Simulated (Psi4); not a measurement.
# C3H2O− (SMILES [O-][C]1C=C1): a first try and a second

Wanted: the energy in a field of C3H2O−, UMP2/aug-pcseg-2 (density fitting, density fitting for correlation, electric field (0, 0, 0.005) a.u.).

The results are computed with Psi4 1.11.

### 1 Starting point

C3H2O−: 6 atoms, total charge -1, spin state doublet. SMILES: `[O-][C]1C=C1`. The coordinates come from a GFN2-xTB relaxation.

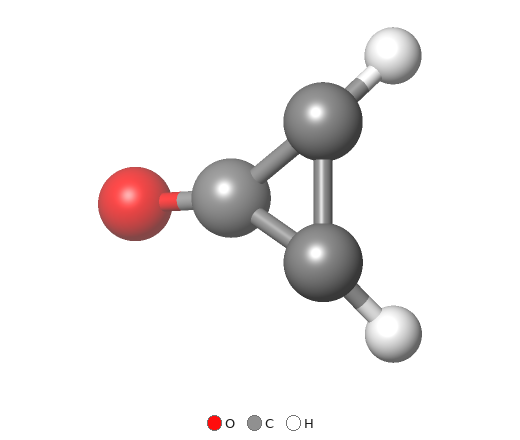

Viewed from a chosen angle; oxygen red, carbon grey, hydrogen white.

### 2 Try one

The input, calc.py:

```python
import psi4

psi4.set_memory('1600 MB')
psi4.set_num_threads(1)
psi4.core.set_output_file('psi4.out', False)

geom = psi4.geometry("""
-1 2
O      0.414620    -1.583530     1.109650
C      0.070660    -0.676800     0.340290
C      0.291900     0.022300    -0.866390
C     -0.838520     0.357820     0.037090
H      1.152460     0.608270    -1.201790
H     -1.091120     1.271950     0.581150
symmetry c1
no_reorient
no_com
""")

psi4.set_options({
    'basis': 'aug-pcseg-2',
    'reference': 'uhf',
    'freeze_core': True,
    'mp2_type': 'df',
    'perturb_h': True,
    'perturb_with': 'dipole',
    'perturb_dipole': [0.0, 0.0, 0.005],
    'docc': [15],
})

e_tot, wfn = psi4.energy("mp2", molecule=geom, return_wfn=True)
print(f'total energy {e_tot:.8f} hartree = {e_tot * 27.211386:.5f} eV')
```

Launch:

```sh
$ python calc.py
```

psi4.out:

```text
SCF Algorithm Type (re)set to DF.

   => Loading Basis Set <=

    Name: AUG-PCSEG-2
    Role: ORBITAL
    Keyword: BASIS
```

On the terminal:

```text
Traceback (most recent call last):
  File "calc.py", line 31, in <module>
    e_tot, wfn = psi4.energy("mp2", molecule=geom, return_wfn=True)
RuntimeError:
Fatal Error: Got 15 beta electrons, expected 14.
DOCC and SOCC must specify the occupation of all electrons or none.
```

Wall time 1.8 s (1 thread of AMD EPYC 7R43 (Zen 3), shared host); peak memory 0.13 GiB.

### 3 Diagnosis

The input was rejected.

The telling line is `Fatal Error: Got 15 beta electrons, expected 14.`. The fault: the orbital occupation or active space doesn't match the electron count or the lowest state. To mend it: docc at its default in place of (15).

### 4 Try two

The input, calc.py:

```python
import psi4

psi4.set_memory(1600000000)
psi4.set_num_threads(1)
psi4.set_output_file('output.dat', False)

geom = psi4.geometry("""
-1 2
O      0.414620    -1.583530     1.109650
C      0.070660    -0.676800     0.340290
C      0.291900     0.022300    -0.866390
C     -0.838520     0.357820     0.037090
H      1.152460     0.608270    -1.201790
H     -1.091120     1.271950     0.581150
symmetry c1
no_reorient
no_com
""")

options = {'basis': 'aug-pcseg-2', 'reference': 'uhf', 'freeze_core': True, 'mp2_type': 'df', 'perturb_h': True, 'perturb_with': 'dipole', 'perturb_dipole': [0.0, 0.0, 0.005]}
psi4.set_options(options)

E = psi4.energy('mp2')
print(f'mp2 energy: {E:.10f} Eh')
```

Launch:

```sh
$ python calc.py
```

output.dat:

```text
Psi4 1.11 release

    SCF Algorithm Type (re)set to DF.

   => Loading Basis Set <=

    Name: AUG-PCSEG-2
    Role: ORBITAL
    Keyword: BASIS

         ---------------------------------------------------------
                                   SCF
                              UHF Reference
                        1 Threads,   1525 MiB Core
         ---------------------------------------------------------

  ==> Geometry <==

    Molecular point group: c1
    Full point group: C1

    Geometry (in Angstrom), charge = -1, multiplicity = 2:

       Center              X                  Y                   Z               Mass
    ------------   -----------------  -----------------  -----------------  -----------------
         O            0.414620000000    -1.583530000000     1.109650000000    15.994914619570
         C            0.070660000000    -0.676800000000     0.340290000000    12.000000000000
         C            0.291900000000     0.022300000000    -0.866390000000    12.000000000000
         C           -0.838520000000     0.357820000000     0.037090000000    12.000000000000
         H            1.152460000000     0.608270000000    -1.201790000000     1.007825032230
         H           -1.091120000000     1.271950000000     0.581150000000     1.007825032230

  Running in c1 symmetry.

[... 86 lines left out ...]
   @DF-UHF iter   1:  -189.40397131529653   -7.44124e-01   2.39853e-03 DIIS/ADIIS
[... 3 lines left out ...]
   @DF-UHF iter   5:  -189.56436279113217   -1.05255e-03   5.24243e-05 DIIS
[... 3 lines left out ...]
   @DF-UHF iter   9:  -189.56499215032989   -1.20112e-05   3.99387e-06 DIIS
[... 3 lines left out ...]
   @DF-UHF iter  13:  -189.56499549999870   -3.50052e-08   1.94383e-07 DIIS
[... 3 lines left out ...]
   @DF-UHF iter  17:  -189.56499550573707   -3.02691e-11   1.02725e-08 DIIS
[... 6 lines left out ...]
   @S^2 Expected:                7.500000000E-01
[... 39 lines left out ...]
    Final Occupation by Irrep:
[... 12 lines left out ...]
    Two-Electron Energy =                 167.2769638621659283
[... 26 lines left out ...]
 Dipole Z            :        -10.7281028           10.0580673           -0.6700355
[... 16 lines left out ...]
	 --------------------------------------------------------
	                          DF-MP2
	      2nd-Order Density-Fitted Moller-Plesset Theory
	              UMP2 Wavefunction,   1 Threads

	 --------------------------------------------------------

	 --------------------------------------------------------
	                 NBF =   230, NAUX =   446
	 --------------------------------------------------------
	   CLASS    FOCC     OCC    AOCC    AVIR     VIR    FVIR
	   ALPHA       4      15      11     215     215       0
	    BETA       4      14      10     216     216       0
	 --------------------------------------------------------

	-----------------------------------------------------------
	 ==================> DF-MP2 Energies <====================
	-----------------------------------------------------------
	 Reference Energy          =    -189.5649955057482998 [Eh]
	 Singles Energy            =      -0.0000000000000000 [Eh]
	 Same-Spin Energy          =      -0.1820917262033662 [Eh]
	 Opposite-Spin Energy      =      -0.5121288118720386 [Eh]
	 Correlation Energy        =      -0.6942205380754047 [Eh]
	 Total Energy              =    -190.2592160438236988 [Eh]
	-----------------------------------------------------------
	 ================> DF-SCS-MP2 Energies <==================
	-----------------------------------------------------------
	 SCS Same-Spin Scale       =       0.3333333333333333 [-]
	 SCS Opposite-Spin Scale   =       1.2000000000000000 [-]
	 SCS Same-Spin Energy      =      -0.0606972420677887 [Eh]
	 SCS Opposite-Spin Energy  =      -0.6145545742464463 [Eh]
	 SCS Correlation Energy    =      -0.6752518163142350 [Eh]
	 SCS Total Energy          =    -190.2402473220625438 [Eh]
	-----------------------------------------------------------

	total time  =          1 seconds =       0.02 minutes
```

On the terminal:

```text
mp2 energy: -190.2592160438 Eh
```

It took 11 s on 1 thread of AMD EPYC 7R43 (Zen 3), shared host; peak memory 0.39 GiB.

### 5 Results

Level: UMP2/aug-pcseg-2 (density fitting, density fitting for correlation, electric field (0, 0, 0.005) a.u.).

| quantity | value |
| --- | --- |
| total energy | -190.25922 Eh |
| correlation energy (4 core orbitals frozen) | -694.2 mEh |
| ⟨S²⟩ | 0.838 |
